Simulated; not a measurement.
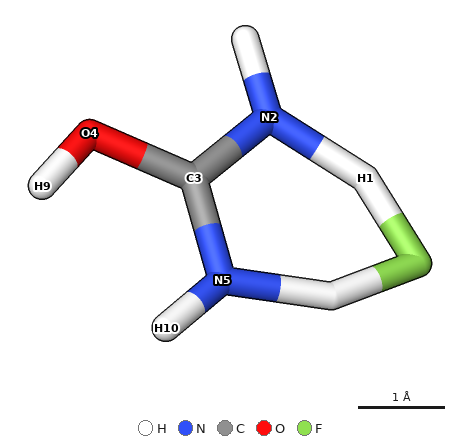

This is the input geometry for a saddle-point search of CH$_{5}$FN$_{2}$O (coarse preliminary run). Style: stick. Shown at a tilt.

The reaction that was planned forms N5–H6, H1–F7 and breaks H1–N2, H6–F7 (atoms numbered from 1 in input order).

The calculation used an electronic-structure code, RKS PBE0-D4/def2-SVP.

The input:
```yaml
crystal:
  periodic: [false, false, false]
  atoms:
    - {symbol: H, position_ang: [0.429897, -1.481311, 0.684019]}
    - {symbol: N, position_ang: [-0.035800, -1.106018, -0.510181]}
    - {symbol: C, position_ang: [-0.192311, 0.194887, -0.466551]}
    - {symbol: O, position_ang: [-0.631816, 0.808439, -1.574549]}
    - {symbol: N, position_ang: [0.088151, 0.843818, 0.647612]}
    - {symbol: H, position_ang: [0.519735, -0.070863, 1.520231]}
    - {symbol: F, position_ang: [0.781426, -1.212252, 1.805127]}
    - {symbol: H, position_ang: [-0.245323, -1.581254, -1.376840]}
    - {symbol: H, position_ang: [-0.707383, 1.756293, -1.421476]}
    - {symbol: H, position_ang: [-0.006676, 1.848260, 0.692707]}
basis:
  gaussian: {orbitals: def2-SVP}
hamiltonian: {xc: pbe0, dispersion: d4}
saddle:
  f_tol: 0.04
  max_steps: 70
  order_check: false
  mode_guess:
    - [0.6403, -0.0578, 1.8242]
    - [-0.3487, 0.2810, -0.8941]
    - [0.0000, 0.0000, 0.0000]
    - [0.0000, 0.0000, 0.0000]
    - [0.3231, -0.6847, 0.6533]
    - [-0.5402, 1.6318, -0.8897]
    - [-0.0745, -1.1703, -0.6937]
    - [0.0000, 0.0000, 0.0000]
    - [0.0000, 0.0000, 0.0000]
    - [0.0000, 0.0000, 0.0000]
```

**Where does the saddle-point search end?**

H6 moves most after the best rigid fit: 0.17 Å. By element the largest moves are H 0.17 Å, N 0.04 Å, O 0.04 Å, F 0.03 Å, C 0.03 Å. Near-neighbour distances that change, for instance: N5–H6 1.336 → 1.128 Å, H1–N2 1.336 → 1.148 Å, H6–F7 1.205 → 1.352 Å, H1–F7 1.205 → 1.309 Å. Among the angles between lasting bonds that change: H6–N5–H10 133.0° → 129.9°, H1–N2–H8 135.0° → 133.0°. The search converged after 8 steps with a largest force component of 0.024 eV/Å and a curvature of −4.94 eV/Å² along the mode that it followed. The run took about 90 core-seconds on a shared host.

Final geometry:

```xyz
10

H     0.3809   -1.4600    0.5495
N    -0.0157   -1.1220   -0.4735
C    -0.1766    0.1765   -0.4428
O    -0.6192    0.7870   -1.5418
N     0.1052    0.8190    0.6754
H     0.4699    0.0672    1.4335
F     0.7665   -1.2073    1.7746
H    -0.2265   -1.6176   -1.3279
H    -0.7012    1.7360   -1.3961
H     0.0166    1.8212    0.7492
```

The end point in the same view:

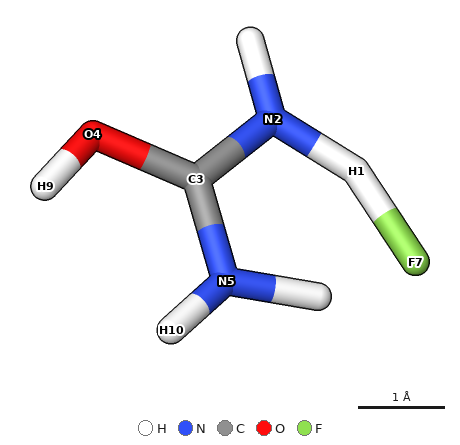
